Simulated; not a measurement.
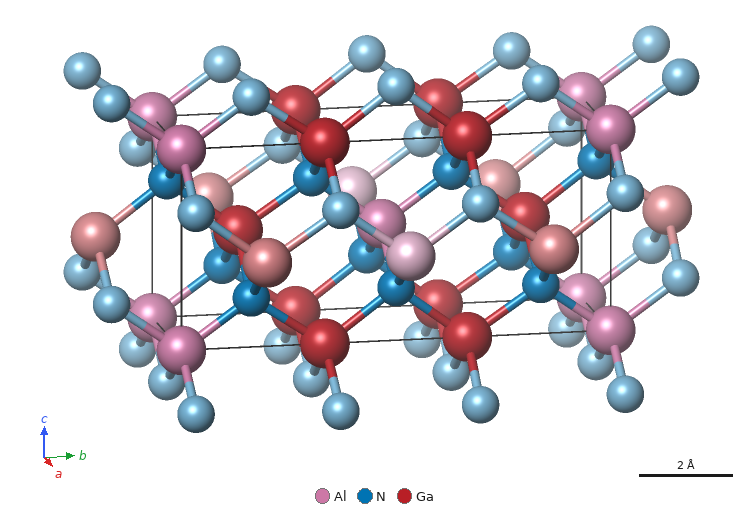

The crystal in a ball-and-stick representation, seen slightly off an axis. One conventional unit cell is outlined, and atoms on its boundary appear in each equivalent place. Bonded neighbours in the next cells are drawn too, in fainter colours.

AlGa₂N₃, space group Imm2 (No. 44), a = 3.151 Å, b = 9.453 Å, c = 4.451 Å, α = 90.00°, β = 90.00°, γ = 90.00°. The structure comes from a structure type filled with these elements by a generator (whether the compound takes this form wasn't checked). Earlier steps of the study may have refined or changed the cell and positions. It was run through an electronic-structure code as a DFT input.

This one geometry was computed with an electronic-structure code (DFT, plane waves, PAW) at five levels of theory: PBE with spin-orbit coupling, r2SCAN, HSE06, PBE and PBE0. It was relaxed beforehand with r2SCAN.

> Which level gives the highest pressure at this volume, and what does that say about its equilibrium volume?

Highest: PBE with spin-orbit coupling (5.7 GPa) and PBE (5.7 GPa), which points to the largest equilibrium volume. Lowest, with the smallest volume: r2SCAN (0.0 GPa), HSE06 (-0.2 GPa) and PBE0 (-0.4 GPa). Levels within 0.5 GPa of each other can't be told apart.

> How does the band gap change with the level of theory?

PBE with spin-orbit coupling: a gap of 2.48 eV, direct; PBE: a gap of 2.48 eV, direct; r2SCAN: a gap of 2.96 eV, direct; HSE06: a gap of 3.76 eV, direct; PBE0: a gap of 4.46 eV, direct.

> Collect the results in a table.

| level | cutoff (eV) | k-mesh of the run's cell | gap (eV) | pressure (GPa) |
| --- | --- | --- | --- | --- |
| PBE with spin-orbit coupling | 420 | 10×10×10 | 2.48 | 5.7 |
| r2SCAN | 500 | 10×10×10 | 2.96 | 0.0 |
| HSE06 | 420 | 6×6×6 | 3.76 | -0.2 |
| PBE | 420 | 10×10×10 | 2.48 | 5.7 |
| PBE0 | 420 | 6×6×6 | 4.46 | -0.4 |

Gaps are taken on the k-mesh, the band path or extra points of each run.

Cost: 5 timed runs behind this (inputs of 6 atoms) took 13 s to 2.9 min of wall time each (median 71 s), on 4 threads of Arm Neoverse V1. Of these: PBE band structure, 13 s; r2SCAN single point, 26 s; PBE0 single point, 2.8 min; HSE06 single point, 2.9 min. Launch command: `dft run input.yaml --threads 4 --pin off --max-ram 6451MiB --backend cpu --events-out ev --progress --plain --runs-dir out`. This isn't a like-for-like benchmark. The hosts were shared, and the program was a development build.
